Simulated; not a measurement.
# Relaxation around C on the In site in InP

C on the In site in InP, a crystal with space group F4̄3m: neutral, in a supercell of 54 atoms whose total spin moment was set to 1 μB. The atoms were relaxed with r²SCAN.

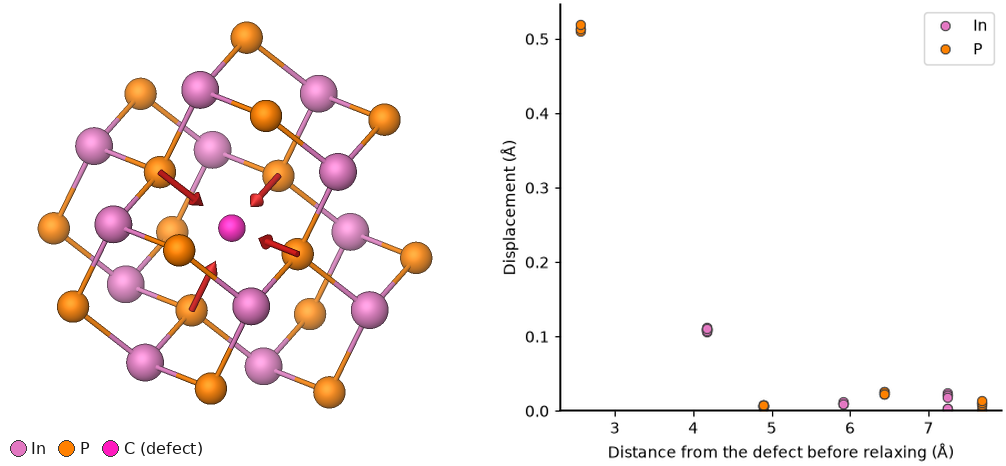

Left: the surroundings of the defect before relaxing, with arrows 3 times as long as the displacements. Right: how far each other atom moves.

The nearest neighbours of the C atom are four P. Their distance from it shrinks from 2.56 to 2.04 Å on average. The largest displacement of another atom is 0.52 Å; beyond 6.3 Å, half the shortest distance between a defect and its periodic image, no atom moves by more than 0.03 Å.

Measured cost: 17 min on 8 threads of AMD EPYC 7R13 (Zen 3), shared host (relaxation of atoms, r2SCAN, spin-polarised, In26P27C, 54 atoms, k-mesh 2×2×2, cutoff 500 eV).
